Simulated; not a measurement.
# NiOS: the cell at several levels of theory

Aim: relax NiOS as a Janus 2H monolayer with PBE, r2SCAN, PBEsol, LDA and HSE06 and see how far the functionals disagree on the cell. This is a trial cell built on a prototype, not taken from a measured structure, and it needn't be the compound's ground state.

Program: an electronic-structure code. PAW datasets, plane waves, zero pressure. (Calculated; spin-unpolarised; the phase may be known or hypothetical.)

1 further run of the same task is left out (for a known fault of the program).

**1. Starting point**

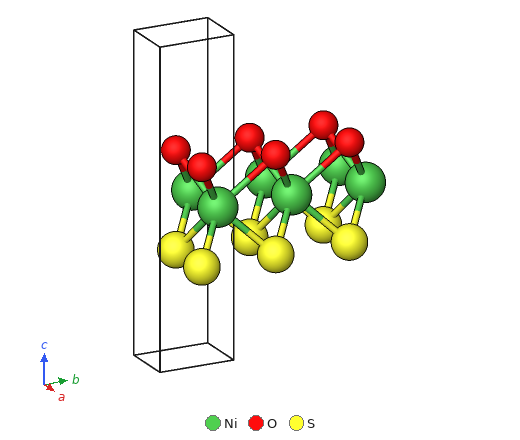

View slightly off an axis; nickel green, oxygen red, sulfur yellow. 2×3×1 cells are drawn. The vacuum above and below the sheet is cut short.

Structure file:

```xyz
3
Lattice="2.7124 0.0000 0.0000 -1.3562 2.3490 0.0000 0.0000 0.0000 18.0000" Properties=species:S:1:pos:R:3 pbc="T T F"
Ni    0.0000    1.5660    9.0000
O     1.3562    0.7830   10.3241
S     1.3562    0.7830    7.6759
```
The sheet repeats along a and b alone.

**2. Relaxing with PBE**

Input file input.yaml:

```yaml
crystal:
  lattice:
    - [2.7123644, 0.0, 0.0]
    - [-1.3561822, 2.3489764747, 0.0]
    - [0.0, 0.0, 18.0]
  atoms:
    - { symbol: Ni, position: [0.3333333333, 0.6666666667, 0.5] }
    - { symbol: O, position: [0.6666666667, 0.3333333333, 0.5735636889] }
    - { symbol: S, position: [0.6666666667, 0.3333333333, 0.4264363111] }
  periodic: [true, true, false]
kpoints:
  mp_grid: { grid: [12, 12, 1] }
hamiltonian:
  xc: pbe
scf:
  occupations: { method: fermi_dirac, width: 0.02 }
relax:
  f_tol: 0.005
  cell: {}
```

The run is started by

```console
dft run input.yaml --threads 4 --pin off --max-ram 5529MiB --backend cpu --events-out ev --progress --plain --runs-dir out
```

Log:

```text
Warning: crystal.periodic: the lattice vector that does not repeat stood 0.000° off the slab's normal, 18.000 Å along it as the deck builds it. The run solves the slab on a vector along the normal, 29.097 Å long, with every atom where it was (on the deck's vector they left 15.35 Å outside them, and the widest stretch free of ions among them is 1.32 Å). A fractional position that the run reports is one of the run's cell, which starts as this one, and not of the deck's: it goes into a deck with that cell's vectors. The slab on that cell runs as it stands in a deck that lists each atom with its symbol and moment, types crystal.periodic and leaves out crystal.checkpoint, crystal.saddle_side, crystal.structure_sha256, crystal.space_group, crystal.setting, crystal.reduce_to_primitive, crystal.supercell, crystal.defects and each atom's wyckoff. Where those keys changed the vectors of the plane, lay the indices of each lattice_plane and lattice_line anew on these rows. Along the normal they count this vector already. An outside_sphere can name other atoms there (type this run's as sites). In the order of the run's atom list the slab is: crystal.lattice: [[2.7123644, 0.0, 0.0], [-1.3561822, 2.3489764747, 0.0], [0.0, -0.0, 29.096585600799997]]; position: [0.3333333332999999, 0.6666666666999999, 0.30931464342512227]; position: [0.6666666667, 0.3333333332999999, 0.3548232958274025]; position: [0.6666666667, 0.3333333332999999, 0.263805991022842];
Warning: RAYON_NUM_THREADS=4 ignored (pool sized by the plan → 4); use --threads N
crystal.periodic: the lattice vector that does not repeat stood 0.000° off the slab's normal, 18.000 Å along it as the deck builds it. The run solves the slab on a vector along the normal, 29.097 Å long, with every atom where it was (on the deck's vector they left 15.35 Å outside them, and the widest stretch free of ions among them is 1.32 Å). A fractional position that the run reports is one of the run's cell, which starts as this one, and not of the deck's: it goes into a deck with that cell's vectors. The slab on that cell runs as it stands in a deck that lists each atom with its symbol and moment, types crystal.periodic and leaves out crystal.checkpoint, crystal.saddle_side, crystal.structure_sha256, crystal.space_group, crystal.setting, crystal.reduce_to_primitive, crystal.supercell, crystal.defects and each atom's wyckoff. Where those keys changed the vectors of the plane, lay the indices of each lattice_plane and lattice_line anew on these rows. Along the normal they count this vector already. An outside_sphere can name other atoms there (type this run's as sites). In the order of the run's atom list the slab is: crystal.lattice: [[2.7123644, 0.0, 0.0], [-1.3561822, 2.3489764747, 0.0], [0.0, -0.0, 29.096585600799997]]; position: [0.3333333332999999, 0.6666666666999999, 0.30931464342512227]; position: [0.6666666667, 0.3333333332999999, 0.3548232958274025]; position: [0.6666666667, 0.3333333332999999, 0.263805991022842];
Engine: dft, aarch64-unknown-linux-gnu
Pseudopotentials: kind: paw
Pseudopotential: Ni, paw, valence charge 18, recommended cutoff 420 eV (normal), Ni.paw
Pseudopotential: O, paw, valence charge 6, recommended cutoff 420 eV (normal), O.paw
Pseudopotential: S, paw, valence charge 6, recommended cutoff 420 eV (normal), S.paw
Functional definition: PBE
  parameter kappa = 0.804
  parameter beta = 0.06672455060314922
  exchange = pbe_x(kappa = kappa, mu = beta*pi^2/3)
  correlation = pbe_c(beta = beta)
Crystal: 3 atoms, lattice volume = 185.382 Å³
Basis set: ecut = 420 eV, 3655 PW (Γ), exchange–correlation on 40×40×400 points (8 copies of the dense FFT grid, shifted against one another)
Bands: 19, of which v1, the nominal top of the filled ones, is band 15 counted from 1 (14 counted from 0)
Symmetry: 6 space group operations
Space group: P3m1 (ITA 156), of the structure as read, at distance tolerance 5.7e-5 Å
k-points: 19 of 144 (time reversal used)
Non-local potential: Ni, projectors of the file, l = 0: 3, l = 1: 2, l = 2: 3, l = 3: 1
Non-local potential: O, projectors of the file, l = 0: 2, l = 1: 2, l = 2: 1
Non-local potential: S, projectors of the file, l = 0: 2, l = 1: 2, l = 2: 2
PAW form: soft (Blöchl's): semilocal exchange-correlation on the pseudo side does not see the compensation charge
PAW one-centre angular grid: Ni, 590 points (default); XC on 64 Gauss nodes
PAW one-centre angular grid: O, 110 points (default); XC on 64 Gauss nodes
PAW one-centre angular grid: S, 110 points (default); XC on 64 Gauss nodes
Initial density: superposition of atomic densities (neutral atoms: chi_scale 0, normalization atom), corrected by the library's trained network
Initial wavefunctions: pseudopotential atomic-orbital guess
Functional: x = pbe(κ = 0.804, μ = 0.2195149727645171), c = pbe(β = 0.06672455060314922)
SCF iter   1: F=—  HF=-7305.575090 eV  |F-HF|=—  |Δ(HF+E_count)|=         —  Δρ=2.25e-2  dr2=2.33e0  ethr=1.77e-3  ⟨swp⟩=16.6  Hψ=3467  notcnv=0
preconditioner: auto → LDOS  [metal: Δε(μ)=0.007 eV  Ē_g=9.553 eV  σ=0.020 eV  W_gap=0.08  n_scr=18 (ndim 8)  ℏωp=12.8 eV  f_vac=0.795  D(μ)=6.60/eV (n_scr^D=22)  β→1.0]
SCF iter   2: F=—  HF=-7305.499891 eV  |F-HF|=—  |Δ(HF+E_count)|=   7.52e-2  Δρ=1.33e-2  dr2=7.97e-1  ethr=1.77e-3  ⟨swp⟩=2.6  Hψ=594  notcnv=0
SCF iter   3: F=—  HF=-7305.494332 eV  |F-HF|=—  |Δ(HF+E_count)|=   5.56e-3  Δρ=5.20e-3  dr2=1.20e-1  ethr=1.77e-3  ⟨swp⟩=2.1  Hψ=418  notcnv=0
SCF iter   4: F=—  HF=-7305.491251 eV  |F-HF|=—  |Δ(HF+E_count)|=   3.08e-3  Δρ=1.27e-3  dr2=3.35e-3  ethr=4.00e-4  ⟨swp⟩=2.6  Hψ=494  notcnv=0
SCF iter   5: F=—  HF=-7305.492278 eV  |F-HF|=—  |Δ(HF+E_count)|=   1.03e-3  Δρ=4.47e-4  dr2=5.70e-4  ethr=1.12e-5  ⟨swp⟩=3.5  Hψ=997  notcnv=0
SCF iter   6: F=—  HF=-7305.492440 eV  |F-HF|=—  |Δ(HF+E_count)|=   1.62e-4  Δρ=9.01e-4  dr2=1.04e-3  ethr=1.90e-6  ⟨swp⟩=2.7  Hψ=802  notcnv=0
SCF iter   7: F=—  HF=-7305.492366 eV  |F-HF|=—  |Δ(HF+E_count)|=   7.43e-5  Δρ=5.83e-4  dr2=4.49e-4  ethr=1.90e-6  ⟨swp⟩=2.6  Hψ=547  notcnv=0
SCF iter   8: F=—  HF=-7305.492350 eV  |F-HF|=—  |Δ(HF+E_count)|=   1.60e-5  Δρ=3.11e-4  dr2=1.41e-4  ethr=1.50e-6  ⟨swp⟩=2.3  Hψ=489  notcnv=0
SCF iter   9: F=—  HF=-7305.492362 eV  |F-HF|=—  |Δ(HF+E_count)|=   1.20e-5  Δρ=1.64e-4  dr2=5.86e-5  ethr=4.69e-7  ⟨swp⟩=3.2  Hψ=752  notcnv=0
SCF iter  10: F=—  HF=-7305.492320 eV  |F-HF|=—  |Δ(HF+E_count)|=   4.24e-5  Δρ=2.27e-5  dr2=1.12e-6  ethr=1.95e-7  ⟨swp⟩=2.6  Hψ=624  notcnv=0
SCF iter  11: F=—  HF=-7305.492321 eV  |F-HF|=—  |Δ(HF+E_count)|=   1.19e-6  Δρ=1.45e-5  dr2=3.06e-7  ethr=3.73e-9  ⟨swp⟩=3.1  Hψ=786  notcnv=0
SCF iter  12: F=—  HF=-7305.492321 eV  |F-HF|=—  |Δ(HF+E_count)|=   3.50e-7  Δρ=1.03e-5  dr2=1.71e-7  ethr=3.33e-10  ⟨swp⟩=7.1  Hψ=1776  notcnv=0
SCF iter  13: F=-7305.492321 eV  HF=-7305.492321 eV  |F-HF|=1.59e-8  |Δ(HF+E_count)|=   1.09e-8  Δρ=7.35e-7  dr2=9.01e-10  ethr=3.33e-10  ⟨swp⟩=6.0  Hψ=1540  notcnv=0
SCF 1 converged in 13 iterations: F = -7305.492321 eV  dr2 = 9.01e-10
relax step   1: F+E_penalty+E_count = -7305.49232131 eV  Δ(F+E_penalty+E_count) = +0.000e0 eV  max|allowed force component| = 4.449e0 eV/Å  Δτ_max = 0.0000 Å  P = +18.093 N/m  Ω = 185.382 Å³  fix = [c, alpha, beta]  reactions: c +0.000 N/m  (13 SCF iters, dr2 threshold 1.00e-7 eV, accepted)
[... from here on, the SCF cycles and remarks between the steps are left out ...]
relax step   2: F+E_penalty+E_count = -7306.22486430 eV  Δ(F+E_penalty+E_count) = -7.325e-1 eV  max|allowed force component| = 2.336e0 eV/Å  Δτ_max = 0.0647 Å  P = +6.763 N/m  Ω = 203.896 Å³  energy of the carried Pulay correction = -8.413e-3 eV  fix = [c, alpha, beta]  reactions: c +0.000 N/m  (12 SCF iters, dr2 threshold 3.00e-7 eV, accepted)
relax step   3: F+E_penalty+E_count = -7306.50596827 eV  Δ(F+E_penalty+E_count) = -2.811e-1 eV  max|allowed force component| = 2.941e-1 eV/Å  Δτ_max = 0.1225 Å  P = +0.304 N/m  Ω = 223.750 Å³  energy of the carried Pulay correction = -1.659e-2 eV  fix = [c, alpha, beta]  reactions: c +0.000 N/m  (9 SCF iters, dr2 threshold 3.00e-7 eV, accepted)
relax step   4: F+E_penalty+E_count = -7306.50870479 eV  Δ(F+E_penalty+E_count) = -2.737e-3 eV  max|allowed force component| = 1.683e-1 eV/Å  Δτ_max = 0.0079 Å  P = -0.109 N/m  Ω = 224.301 Å³  energy of the carried Pulay correction = -1.681e-2 eV  fix = [c, alpha, beta]  reactions: c -0.000 N/m  (7 SCF iters, dr2 threshold 3.00e-7 eV, accepted)
relax step   5: F+E_penalty+E_count = -7306.51560876 eV  Δ(F+E_penalty+E_count) = -6.904e-3 eV  max|allowed force component| = 1.224e-1 eV/Å  Δτ_max = 0.0271 Å  P = -0.546 N/m  Ω = 222.586 Å³  energy of the carried Pulay correction = -1.614e-2 eV  fix = [c, alpha, beta]  reactions: c -0.000 N/m  (9 SCF iters, dr2 threshold 3.00e-7 eV, accepted)
relax step   6: F+E_penalty+E_count = -7306.51713893 eV  Δ(F+E_penalty+E_count) = -1.530e-3 eV  max|allowed force component| = 3.802e-1 eV/Å  Δτ_max = 0.1950 Å  P = +0.777 N/m  Ω = 205.377 Å³  energy of the carried Pulay correction = -9.051e-3 eV  fix = [c, alpha, beta]  (15 SCF iters, dr2 threshold 3.00e-7 eV, rejected (line search))
relax step   7: F+E_penalty+E_count = -7306.53383692 eV  Δ(F+E_penalty+E_count) = -1.823e-2 eV  max|allowed force component| = 1.360e-1 eV/Å  Δτ_max = 0.0590 Å  P = -0.733 N/m  Ω = 217.130 Å³  energy of the carried Pulay correction = -1.395e-2 eV  fix = [c, alpha, beta]  reactions: c -0.000 N/m  (16 SCF iters, accepted)
relax step   8: F+E_penalty+E_count = -7306.53359052 eV  Δ(F+E_penalty+E_count) = +2.464e-4 eV  max|allowed force component| = 3.595e-1 eV/Å  Δτ_max = 0.0974 Å  P = +0.276 N/m  Ω = 208.571 Å³  energy of the carried Pulay correction = -1.041e-2 eV  fix = [c, alpha, beta]  (12 SCF iters, dr2 threshold 3.00e-7 eV, rejected (line search))
relax step   9: F+E_penalty+E_count = -7306.54460686 eV  Δ(F+E_penalty+E_count) = -1.077e-2 eV  max|allowed force component| = 1.754e-2 eV/Å  Δτ_max = 0.0428 Å  P = -0.090 N/m  Ω = 212.272 Å³  energy of the carried Pulay correction = -1.196e-2 eV  fix = [c, alpha, beta]  reactions: c -0.000 N/m  (16 SCF iters, accepted)
relax step  10: F+E_penalty+E_count = -7306.54488581 eV  Δ(F+E_penalty+E_count) = -2.790e-4 eV  max|allowed force component| = 5.645e-3 eV/Å  Δτ_max = 0.0040 Å  P = -0.036 N/m  Ω = 211.799 Å³  energy of the carried Pulay correction = -1.177e-2 eV  fix = [c, alpha, beta]  reactions: c -0.000 N/m  (9 SCF iters, dr2 threshold 1.92e-8 eV, accepted)
relax step  11: F+E_penalty+E_count = -7306.54493103 eV  Δ(F+E_penalty+E_count) = -4.521e-5 eV  max|allowed force component| = 1.110e-2 eV/Å  Δτ_max = 0.0013 Å  P = +0.065 N/m  Ω = 211.667 Å³  energy of the carried Pulay correction = -1.171e-2 eV  fix = [c, alpha, beta]  (10 SCF iters, dr2 threshold 1.99e-9 eV, rejected (line search))
relax step  12: F+E_penalty+E_count = -7306.54491238 eV  Δ(F+E_penalty+E_count) = -2.656e-5 eV  max|allowed force component| = 6.774e-4 eV/Å  Δτ_max = 0.0003 Å  P = +0.001 N/m  Ω = 211.744 Å³  energy of the carried Pulay correction = -1.174e-2 eV  fix = [c, alpha, beta]  reactions: c +0.000 N/m  (12 SCF iters, accepted)
relax step  13: F+E_penalty+E_count = -7306.57322869 eV  Δ(F+E_penalty+E_count) = -2.832e-2 eV  max|allowed force component| = 2.148e-3 eV/Å  Δτ_max = 0.0000 Å  P = +0.741 N/m  Ω = 211.744 Å³  fix = [c, alpha, beta]  reactions: c +0.000 N/m  stress off target by 7.41e-1 N/m on what of the cell is left free  SCF on the basis re-selected at this cell (its energy is not comparable with the rows above)  (15 SCF iters)
relax step  14: F+E_penalty+E_count = -7306.57489808 eV  Δ(F+E_penalty+E_count) = -1.669e-3 eV  max|allowed force component| = 7.501e-3 eV/Å  Δτ_max = 0.0178 Å  P = +0.179 N/m  Ω = 214.825 Å³  energy of the carried Pulay correction = -1.340e-3 eV  fix = [c, alpha, beta]  reactions: c +0.000 N/m  (9 SCF iters, dr2 threshold 3.00e-7 eV, accepted)
relax step  15: F+E_penalty+E_count = -7306.57453010 eV  Δ(F+E_penalty+E_count) = +3.680e-4 eV  max|allowed force component| = 3.061e-2 eV/Å  Δτ_max = 0.0025 Å  P = -0.108 N/m  Ω = 215.845 Å³  energy of the carried Pulay correction = -1.822e-3 eV  fix = [c, alpha, beta]  reactions: c -0.000 N/m  (9 SCF iters, dr2 threshold 4.98e-8 eV, accepted)
relax step  16: F+E_penalty+E_count = -7306.57462127 eV  Δ(F+E_penalty+E_count) = -9.117e-5 eV  max|allowed force component| = 6.492e-3 eV/Å  Δτ_max = 0.0038 Å  P = +0.005 N/m  Ω = 215.860 Å³  energy of the carried Pulay correction = -1.829e-3 eV  fix = [c, alpha, beta]  reactions: c +0.000 N/m  (10 SCF iters, dr2 threshold 5.85e-8 eV, accepted)
relax step  17: F+E_penalty+E_count = -7306.57459953 eV  Δ(F+E_penalty+E_count) = +2.174e-5 eV  max|allowed force component| = 2.897e-3 eV/Å  Δτ_max = 0.0008 Å  P = +0.003 N/m  Ω = 215.912 Å³  energy of the carried Pulay correction = -1.854e-3 eV  fix = [c, alpha, beta]  reactions: c +0.000 N/m  (9 SCF iters, dr2 threshold 2.63e-9 eV, accepted)
relax step  18: F+E_penalty+E_count = -7306.57650789 eV  Δ(F+E_penalty+E_count) = -1.908e-3 eV  max|allowed force component| = 2.941e-3 eV/Å  Δτ_max = 0.0000 Å  P = +0.013 N/m  Ω = 215.912 Å³  fix = [c, alpha, beta]  reactions: c +0.000 N/m  stress off target by 1.28e-2 N/m on what of the cell is left free  SCF on the basis re-selected at this cell (its energy is not comparable with the rows above)  (11 SCF iters)
basis re-selected at this cell: Δ(F+E_penalty+E_count) = -1.908e-3 eV, ΔP = +0.009 N/m vs the last step (what re-selecting the basis moved, of the pressure what is left beyond the Pulay correction that the steps carried, after the strain that the cell walked since its last selection, with what the two solves' SCF thresholds leave and, on support functions, any second-order correction that the steps lacked; it is no measure of the basis error at this ecutwfc). This SCF's stress stands 1.28e-2 N/m from its target on what of the cell is left free (relax.cell.stress_2d_tol is 5.00e-2 N/m) and its largest allowed force component is 2.94e-3 eV/Å (relax.f_tol is 5.00e-3 eV/Å): within both
SCF converged after 11 iterations
Free energy (F): -7306.576508 eV
Harris-Foulkes:  -7306.576508 eV  (|F-HF|=8.09e-11)
Internal energy: -7306.566174 eV  (E = F + TS)
E sigma→0 (E₀):  -7306.571341 eV
Entropy (-TS):   -0.010334 eV (-3.445 meV/atom)
Fermi energy:    -6.199010 eV
--- Per-component energies (eV) ---
  E_band       = -902.400290
  E_kinetic    = 555.629763
  E_local      = -72912.821672  (includes V_loc(G=0)·N_el)
  E_nonlocal   = 712.192098
  E_hartree    = 35794.815685
  E_xc         = -253.069143
  E_vxc        = -287.476953  (∫ρ·V_xc dr)
  E_paw        = -2384.405992  (= ΣΔE_a)
  E_vpaw       = -559.557563  (= ΣTr[D̂ρ^β])
  E_aug_tail   = 0.002903  (compensation charges beyond the density's cutoff)
  E_ewald      = 31181.090183
  E_smearing   = -0.010334  (= −TS)
  E_closure    = -0.000000  (closes the sum)
  Σ components = -7306.576508   (vs F -7306.576508, Δ=0.00e0)
--- Forces (eV/Å), atoms counted from 1 ---
  atom   1  Ni     0.00000000     0.00000000     0.00224956
  atom   2  O     -0.00000000    -0.00000000    -0.00294116
  atom   3  S     -0.00000000     0.00000000     0.00069083
  max |Σ_I F_I| component: 7.71e-7 eV/Å
--- 2D stress c σ (N/m, compression-positive) ---
        0.012821      -0.000000      -0.000000
       -0.000000       0.012821       0.000000
       -0.000000       0.000000       0.000000
  P = ½ c Tr σ = 0.0128 N/m
--- Relaxed structure (16 steps of the walk, 13 accepted, 2 SCFs on fresh bases) ---
  F+E_penalty+E_count = -7306.57650789 eV   max|allowed force component| = 2.941e-3 eV/Å   (the final SCF, on the basis selected at the relaxed cell)
  cell:  # Å, volume = 215.9124 Å³
    - [2.927200118330837, 0.0, 3.096523819432984e-127]
    - [-1.4636000591654186, 2.53502966443532, -7.549536859691856e-127]
    - [3.3217612787368036e-126, -7.43373176257258e-126, 29.096585600799997]
  atoms:
    - { symbol: Ni, position: [0.33333333333333326, 0.6666666666666665, 0.31629669977125985] }
    - { symbol: O, position: [0.6666666666666666, 0.33333333333333326, 0.34961639561906804] }
    - { symbol: S, position: [0.6666666666666666, 0.33333333333333326, 0.26203083488503887] }
```

It took 31 s on 4 threads of Arm Neoverse V2, shared host; peak memory 0.47 GiB.

Step by step:

```
step  energy change (meV/atom)  largest force (eV/Å)  area (Å²/atom)
   1                       0.0                4.4488           2.124
   2                    -244.2                2.3360           2.336
   3                    -337.9                0.2941           2.563
   4                    -338.8                0.1683           2.570
   5                    -341.1                0.1224           2.550
  6*                    -341.6                0.3802           2.353
   7                    -347.2                0.1360           2.487
  8*                    -347.1                0.3595           2.389
   9                    -350.8                0.0175           2.432
  10                    -350.9                0.0056           2.426
 11*                    -350.9                0.0111           2.425
  12                    -350.9                0.0007           2.426
  13                    -360.3                0.0021           2.426
  14                    -360.9                0.0075           2.461
  15                    -360.7                0.0306           2.473
  16                    -360.8                0.0065           2.473
  17                    -360.8                0.0029           2.474
  18                    -361.4                0.0029           2.474
```

A star marks a trial step that the optimiser took back.

The table lists every geometry solved, with passes on a fresh basis, whose energies don't compare exactly with the rows above.

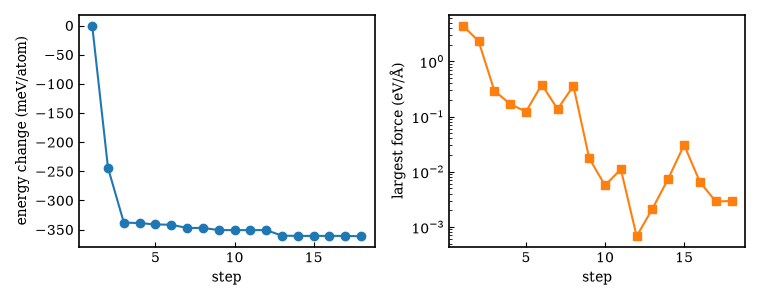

How energy and largest force fell into place.

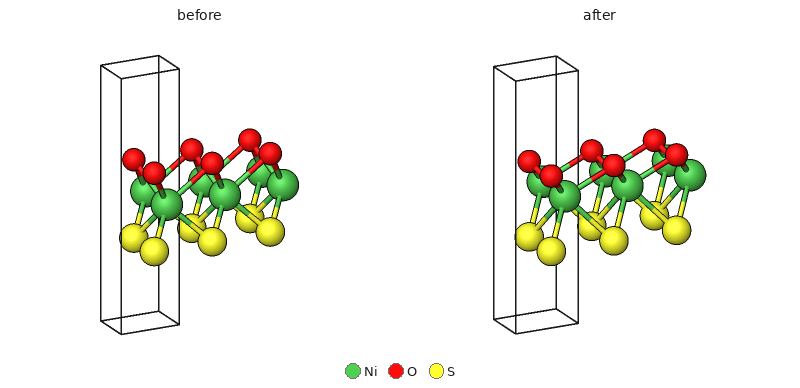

Before and after, at one scale.

```
                       before  after    change
                a (Å)   2.712  2.927   +7.92 %
       area (Å²/atom)   2.124  2.474  +16.47 %
shortest distance (Å)   2.051  1.948   -4.99 %
        thickness (Å)   2.648  2.548  -0.100 Å
```

[end of part 1 of 4]
